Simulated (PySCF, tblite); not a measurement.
# nitrobenzene (C₆H₅NO₂): infrared bands, NMR shifts, spin-spin couplings, electronic excitations and core binding energies in gas and solvents, part 4 of 4

tblite 0.8.0 and PySCF 2.14.0. Atoms count from 0.

### 12 TDDFT and polarisability: wB97X-D/def2-SVPD in chloroform

Job settings and geometry (Å):

```
{"job": {"kind": "uv", "xc": "wB97X-D", "basis": "def2-SVPD", "solvent": "chloroform", "nstates": 6, "ntriplets": 0}, "charge": 0, "multiplicity": 1}
O      2.836954    -1.021659    -0.596103
N      2.310423     0.010801    -0.246348
O      2.892092     1.047064    -0.016625
C      0.847798     0.004818    -0.088784
C      0.211586     1.167040     0.335140
C     -1.172647     1.150737     0.479275
C     -1.892773    -0.011466     0.199251
C     -1.233100    -1.165664    -0.225534
C      0.150692    -1.164759    -0.372676
H      0.809206     2.054608     0.543048
H     -1.692879     2.051275     0.812360
H     -2.979288    -0.017726     0.312465
H     -1.799819    -2.073132    -0.444237
H      0.703313    -2.044965    -0.701120
```

Method: TDDFT wB97X-D/def2-SVPD, vertical, IEF-PCM chloroform (non-equilibrium linear response), core orbitals frozen in the response.

Log:

```text
coarse grid: 12856 points
cycle   1  E = -435.9690647534  dE =  2.227e+00  |g| = 1.173e+00  |ddm| = 2.081e+01
cycle   2  E = -435.7582598031  dE =  2.108e-01  |g| = 1.690e+00  |ddm| = 5.487e+00
cycle   3  E = -436.2327353324  dE = -4.745e-01  |g| = 5.411e-02  |ddm| = 2.732e+00
cycle   4  E = -436.2334030272  dE = -6.677e-04  |g| = 3.244e-02  |ddm| = 3.393e-01
cycle   5  E = -436.2336692151  dE = -2.662e-04  |g| = 1.023e-02  |ddm| = 2.617e-01
cycle   6  E = -436.2337031836  dE = -3.397e-05  |g| = 2.393e-03  |ddm| = 6.048e-02
cycle   7  E = -436.2337062081  dE = -3.024e-06  |g| = 1.507e-03  |ddm| = 1.914e-02
final grid: 127520 points
cycle   8  E = -436.3081559575  dE = -7.893e-05  |g| = 3.784e-03  |ddm| = 2.811e-01
cycle   9  E = -436.3081553975  dE =  5.600e-07  |g| = 4.963e-03  |ddm| = 5.069e-02
cycle  10  E = -436.3081597315  dE = -4.334e-06  |g| = 7.863e-04  |ddm| = 1.079e-02
cycle  11  E = -436.3081598488  dE = -1.173e-07  |g| = 4.661e-04  |ddm| = 6.748e-03
cycle  12  E = -436.3081598961  dE = -4.729e-08  |g| = 1.461e-04  |ddm| = 1.991e-03
cycle  13  E = -436.3081599014  dE = -5.262e-09  |g| = 3.367e-05  |ddm| = 9.368e-04
cycle  14  E = -436.3081599025  dE = -1.110e-09  |g| = 1.886e-05  |ddm| = 2.186e-04
cycle  15  E = -436.3081599027  dE = -1.979e-10  |g| = 5.433e-06  |ddm| = 7.665e-05
converged SCF energy = -436.3081599027

Static polarisability (au): isotropic 108.971, principal 59.738 124.055 143.122

Singlet excitations
state   eV       nm        f      main configurations
  1   4.1724    297.2   0.00013   H-2->L 0.92
  2   4.6364    267.4   0.00141   H-3->L 0.89
  3   4.6646    265.8   0.03004   H->L 0.88
  4   4.9217    251.9   0.30796   H-1->L 0.95
  5   6.2233    199.2   0.01684   H-1->L+1 0.61, H->L+2 0.18, H-4->L 0.12
  6   6.5737    188.6   0.26950   H->L+1 0.51, H-4->L 0.33
```

Run time: 52 s. Hardware: 1 thread of Arm Neoverse V1, shared host; peak memory 1.2 GiB.

In short: HOMO -9.73 eV, LUMO -0.96 eV; lowest singlet 4.17 eV.

### 13 Comparing the runs: NMR shifts

Shifts (ppm) of some atoms, chosen among heavy atoms and hydrogens apart, means over like atoms, with basis size and wall time:

| run | C6 | C5 | C4 | H11 | H10 | O0 | N1 | functions | time |
| --- | --- | --- | --- | --- | --- | --- | --- | --- | --- |
| PBE0/pcSseg-1 | 140.5 | 134.2 | 130.0 | 7.79 | 7.65 | 616.8 | 393.3 | 178 | 21 s |
| KT3/pcSseg-1 | 127.3 | 122.4 | 117.7 | 7.41 | 7.31 | 567.0 | 355.0 | 178 | 34 s |
| PBE0/pcSseg-1 in chloroform | 143.5 | 135.9 | 130.9 | 8.07 | 7.87 | 606.2 | 399.3 | 178 | 28 s |
| PBE0/pcSseg-1 in cyclohexane | 142.1 | 135.1 | 130.5 | 7.94 | 7.77 | 611.1 | 396.8 | 178 | 26 s |

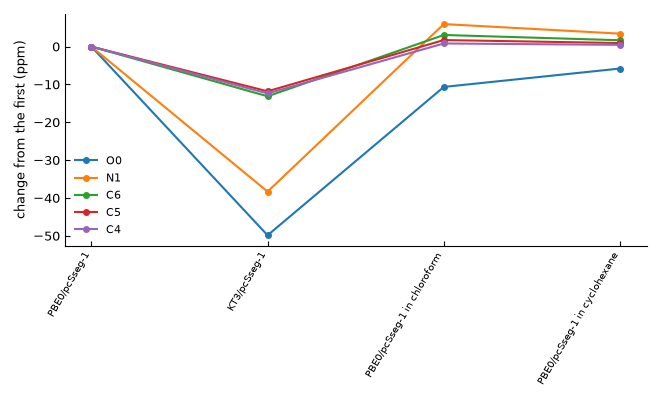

How five of the tabulated atoms move from run to run.

The continuum's effect on the ground state:

| solvent | ε | polarisation energy (Eh) | μ (D) |
| --- | --- | --- | --- |
| cyclohexane | 2.02 | -0.0041 | 5.03 |
| chloroform | 4.71 | -0.0076 | 5.42 |

### 14 Comparing the runs: electronic excitations

Excitations and ground-state properties, with basis size and wall time:

| run | lowest singlet (eV) | brightest (eV) | f | gap (eV) | α (Å³) | μ (D) | functions | time |
| --- | --- | --- | --- | --- | --- | --- | --- | --- |
| wB97X-D/def2-SVPD | 4.08 | 6.70 | 0.279 | 9.04 | 12.57 | 4.65 | 226 | 3.6 min |
| wB97X-D/def2-SVPD in chloroform | 4.17 | 4.92 | 0.308 | 8.77 | 16.15 | 5.64 | 226 | 52 s |

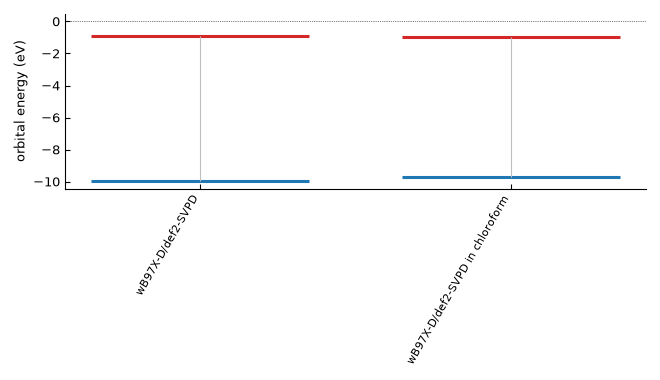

HOMO (blue) and LUMO (red) run by run.

### 15 Summary of results

The summary covers parts 1 to 4.

| quantity | value |
| --- | --- |
| strongest single infrared mode (GFN2-xTB) | 1340 cm⁻¹, 478 km/mol |
| zero-point energy (GFN2-xTB) | 62.7 kcal/mol |
| point group | C2v |
| rotational constants (main isotopes) | 4.00, 1.29, 0.98 GHz |
| ¹³C shifts against TMS (PBE0/pcSseg-1, means over atoms taken as alike) | 152.4, 140.5, 134.2, 130.0 ppm |
| ¹H shifts against TMS (PBE0/pcSseg-1, means over atoms taken as alike) | 8.57, 7.79, 7.65 ppm |
| ¹⁷O shifts against H2O (PBE0/pcSseg-1, means over atoms taken as alike) | 616.8 ppm |
| ¹⁵N shifts against NH3 (PBE0/pcSseg-1) | 393.3 ppm |
| largest coupling of the table (B3LYP/pcJ-1) | ¹J(C,H) C4–H9, 177.7 Hz |
| lowest singlet (wB97X-D/def2-SVPD) | 4.08 eV (304 nm), f = 0.000 |
| brightest single state of those computed | state 7, 6.70 eV, f = 0.279 |
| lowest triplet | 3.54 eV |
| vertical ionisation energy (ΔSCF) | 10.08 eV |
| vertical electron affinity (ΔSCF) | 0.72 eV |
| C1s binding energies, SCAN/pcX-2 | C3 291.94, C4 291.11, C5 291.06, C6 291.06 eV |
| O1s binding energies, SCAN/pcX-2 | O0 538.38 eV |
| N1s binding energies, SCAN/pcX-2 | N1 411.58 eV |
| range of the shift of O0 (PBE0/pcSseg-1 runs) | 606.2 to 616.8 ppm |
| range of the lowest singlet | 4.08 to 4.17 eV |

**Reading.** The optimisation took 21 steps and gained 0.938 eV; among the close pairs (by a distance rule), N1–O2 changed most, from 1.396 to 1.212 Å (GFN2-xTB). All 36 modes are real, so the xTB geometry is a minimum. The strongest single mode, at 1340 cm⁻¹, has its largest shares on N1, O2 and O0 (the list is cut at 3 atoms). GFN2-xTB is a fitted tight-binding method: band positions and strengths are rough. Its intensities can rank the bands wrongly. Over 15 steps the energy fell by 0.163 eV; of the close pairs, N1–C3 changed most, 1.403 to 1.471 Å (PBE0/def2-SVP). No frequency check was run at this level, so the end point may be a saddle. At PBE0/pcSseg-1: Shielding is most anisotropic at O0, O2 (span 842 ppm, paramagnetic term -680 ppm). NICS(1)zz of -28 ppm above the planar ring from C3 marks a diatropic (aromatic) ring current. Of the pairs tabulated at B3LYP/pcJ-1, C4–H9 (mean over like pairs) couples most strongly (177.7 Hz; Fermi contact 176.9 Hz). Couplings across rotatable bonds belong to this one conformer; where others are populated, the observed values are averages. The orbital energy would give 9.94 eV for ionisation, ΔSCF gives 10.08 eV. The C1s levels kept as sound span 0.88 eV, from C6 (aromatic CH) up to C3 (aromatic carbon bearing nitrogen). At one level, PBE0/pcSseg-1: In ppm, O0 (with its like atoms) moves most: its shift spreads over 10.7 ppm, from 606.2 (PBE0/pcSseg-1 in chloroform) to 616.8 (PBE0/pcSseg-1). The continuum holds electrostatics alone: no hydrogen bonds to the solvent, and the gas-phase geometry is kept. The lowest singlet runs from 4.08 eV (wB97X-D/def2-SVPD) to 4.17 eV (wB97X-D/def2-SVPD in chloroform), while the orbital gap spans 8.77 to 9.04 eV. The lowest state need not be the same one in every run. The runs solved for a few states only, so the brightest column depends on that window.
